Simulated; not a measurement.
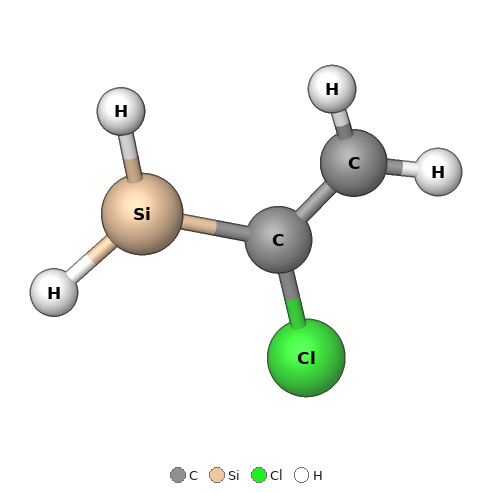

The species has charge +1 and is a spin singlet. The geometry was computed by an optimisation with PBE0-D4/def2-TZVP. No frequency run is at hand to confirm it as a minimum. Properties computed with RKS PBE0-D4/def2-TZVPP.

> What is the HOMO energy (Kohn–Sham orbital)?

−13.11 eV.

> Give the dispersion correction at this level.

−14.2 kJ/mol.

> Estimate the HOMO–LUMO gap.

4.01 eV.

Cost: the PBE0-D4/def2-TZVPP run behind this (8 atoms in its input) took 4.4 s (wall time) on 2 threads of Intel Xeon Platinum 8259CL. The host was shared, so the time is rough. The program was a development build.
